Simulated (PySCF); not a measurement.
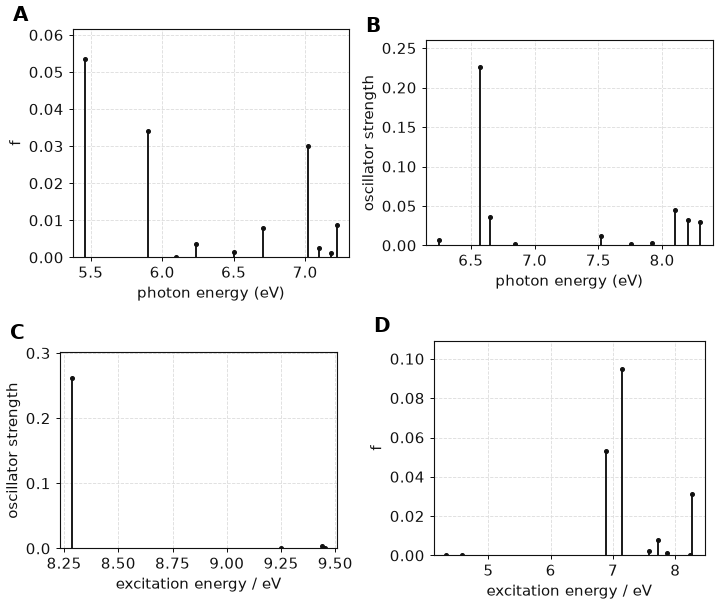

Vertical TDDFT excitations, B3LYP/def2-SVPD in PySCF, at a PBE0-D3(BJ)/def2-SVP geometry (no frequency check), gas phase. Each panel shows the lowest singlet states that were computed.

**Assign the panels.**
1. C₅H₇F, SMILES FC=C1CCC1
2. C₅H₁₂, SMILES CC(C)(C)C
3. C₄H₉NO₂, SMILES CC(C)(C)[N+](=O)[O-]
4. C₇H₈, SMILES C[C@@]12C=C[C@H]3[C@@H]1[C@H]32

A: 4 (S1 at 5.46 eV, brightest at 5.46 eV)
B: 1 (S1 at 6.25 eV, brightest at 6.57 eV)
C: 2 (S1 at 8.29 eV, brightest at 8.29 eV)
D: 3 (S1 at 4.32 eV, brightest at 7.15 eV)

Limits of at least one run: core orbitals are frozen in the response; states above the negative HOMO energy depend on the basis.

Time and hardware: 4 timed runs behind this (TDDFT B3LYP/def2-SVPD) took 26 s to 3.3 min of wall time each, on one thread of Intel Xeon 6975P-C or Intel Xeon Platinum 8488C (where recorded). Some shared hosts.
